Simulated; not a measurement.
A series of calculations on GeH2OCl2F

**1. Relaxation**

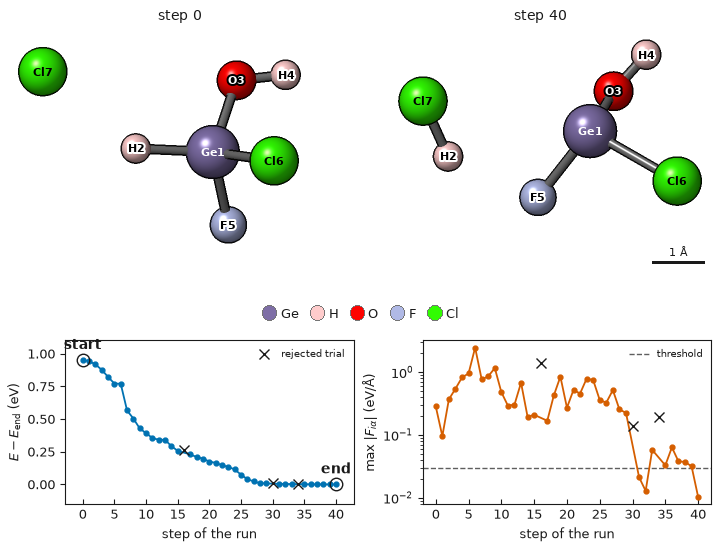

First and last geometry of a relaxation of GeH2OCl2F (multiplicity 2), with the history of the run. Style: ball-and-stick. Shown at a tilt.

The run was meant to prepare an end point of a later path (reaction) calculation, from a guessed geometry; whether the relaxed structure still is that end point isn't judged here.

All numbers below come from UKS PBE0/def2-SVP. (collinear spin; force threshold 0.03 eV/Å; at most 50 steps)

Question: What do the curves and the structures tell?

Answer: It converged. After 37 accepted moves (40 points after the start) the energy has fallen by 0.952 eV. Largest force component: 0.29 eV/Å at the start, 0.01 eV/Å at the end. The line search rejected the trial steps at points 16, 30, 34 of the run, counted from 0. The forces were under the threshold at step 31 (counted from 0), but the run went on from there. F5 moves most after the best rigid fit: 1.38 Å. By element the largest moves are F 1.38 Å, Cl 1.00 Å, H 0.96 Å, Ge 0.71 Å, O 0.41 Å. Near-neighbour distances that change, for instance: Ge1–H2 1.543 → 2.841 Å, H2–Cl7 2.571 → 1.296 Å, Ge1–Cl7 3.916 → 3.330 Å, Ge1–Cl6 2.137 → 2.177 Å. New bonds form, among them: H2–Cl7 (2.57 → 1.30 Å). Bonds break, among them: Ge1–H2 (1.54 → 2.84 Å). Among the angles between lasting bonds that change: O3–Ge1–F5 109.2° → 100.6°. Among other motions, groups turn about Ge1–O3 by about 105°.

Limits of the set-up: the start holds two separate molecules, 2.6 Å apart at their closest, whose relative position is a soft coordinate and is computed without a dispersion correction.

**2. Relaxation**

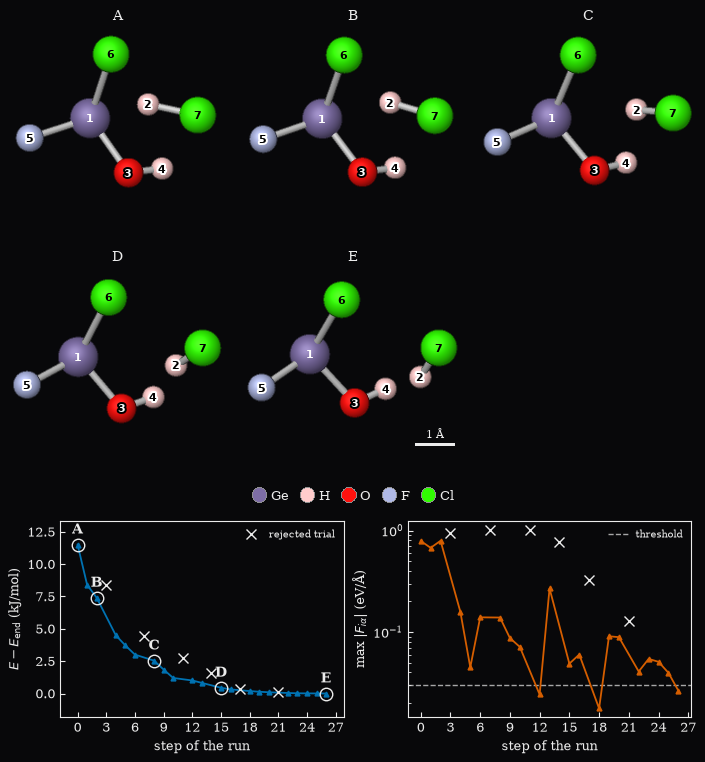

Frames of a relaxation of GeH$_{2}$OCl$_{2}$F (multiplicity 2), marked on the history of the run. A ball-and-stick model, seen from a free direction.

The run was meant to prepare an end point of a later path (reaction) calculation, from a guessed geometry; whether the relaxed structure still is that end point isn't judged here.

Level of theory: UKS PBE0/def2-SVP. Settings: collinear spin; force threshold 0.03 eV/Å; at most 50 steps.

Describe the path.

The atom that moves furthest after the best rigid fit is H2 (1.46 Å). By element the largest moves are H 1.46 Å, F 0.67 Å, Ge 0.52 Å, O 0.52 Å, Cl 0.49 Å. Near-neighbour distances that change, for instance: H2–Cl7 1.333 → 1.289 Å, Ge1–Cl6 2.167 → 2.176 Å. Over 20 accepted moves (26 points after the start) the energy falls by 11.5 kJ/mol. The largest force component goes from 0.79 to 0.026 eV/Å. The line search rejected the trial steps at points 3, 7, 11, 14, 17, 21 of the run, counted from 0. The forces were under the threshold at step 12 (counted from 0), but the run went on from there. From step 0 to 2: H2 moves most (0.39 Å), energy −4.11 kJ/mol. From step 2 to 8: H2 moves most (0.41 Å), energy −4.86 kJ/mol. From step 8 to 15: H2 moves most (0.44 Å), energy −2.10 kJ/mol. From step 15 to 26: H2 moves most (0.37 Å), energy −0.44 kJ/mol.

| step | E − E(0), kJ/mol | largest force component, eV/Å | note |
| --- | --- | --- | --- |
| 0 | 0.00 | 0.7908 |  |
| 1 | -3.11 | 0.6757 |  |
| 2 | -4.11 | 0.7935 |  |
| 3 | -3.14 | 0.9525 | rejected |
| 4 | -7.01 | 0.1581 |  |
| 5 | -7.80 | 0.0449 |  |
| 6 | -8.51 | 0.1396 |  |
| 7 | -7.11 | 1.0080 | rejected |
| 8 | -8.97 | 0.1389 |  |
| 9 | -9.66 | 0.0873 |  |
| 10 | -10.31 | 0.0713 |  |
| 11 | -8.79 | 1.0205 | rejected |
| 12 | -10.51 | 0.0242 |  |
| 13 | -10.69 | 0.2688 |  |
| 14 | -9.94 | 0.7720 | rejected |
| 15 | -11.07 | 0.0488 |  |
| 16 | -11.20 | 0.0600 |  |
| 17 | -11.17 | 0.3283 | rejected |
| 18 | -11.32 | 0.0177 |  |
| 19 | -11.38 | 0.0908 |  |
| 20 | -11.42 | 0.0890 |  |
| 21 | -11.39 | 0.1291 | rejected |
| 22 | -11.47 | 0.0408 |  |
| 23 | -11.50 | 0.0544 |  |
| 24 | -11.50 | 0.0509 |  |
| 25 | -11.51 | 0.0396 |  |
| 26 | -11.51 | 0.0264 |  |

Limits of the set-up: the start holds two separate molecules, 2.6 Å apart at their closest, whose relative position is a soft coordinate and is computed without a dispersion correction.

**3. Path**

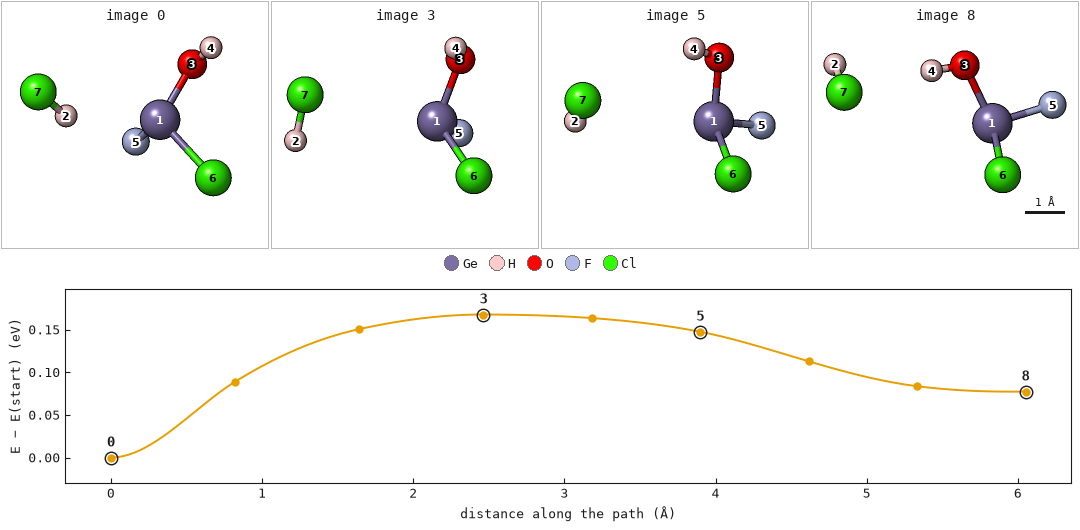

A nudged-elastic-band calculation for GeH₂OCl₂F (multiplicity 2). Images are numbered from 0 (start) to 8 (end). A ball-and-stick model, seen at a tilt.

The calculation used UKS PBE0/def2-SVP. Run with 7 movable images; climbing image; force threshold 0.05 eV/Å; iteration limit 60; starting path through a guess of the saddle point.

Describe the mechanism and the energy profile.

No bond forms or breaks between the ends. The energy climbs by 0.168 eV to image 3 and then falls by 0.090 eV, so the end point sits at +0.077 eV. The band converged in 19 iterations. The largest component of the band force went from 21 to 0.048 eV/Å. The climbing image converged on the top of the path. Its vibrational analysis gives no imaginary modes over 30i cm⁻¹, so it isn't confirmed as a transition state.

Cost: 4.9 min on 4 threads of AMD EPYC 7B13 (Zen 3), on a shared host, peak memory 0.43 GiB.
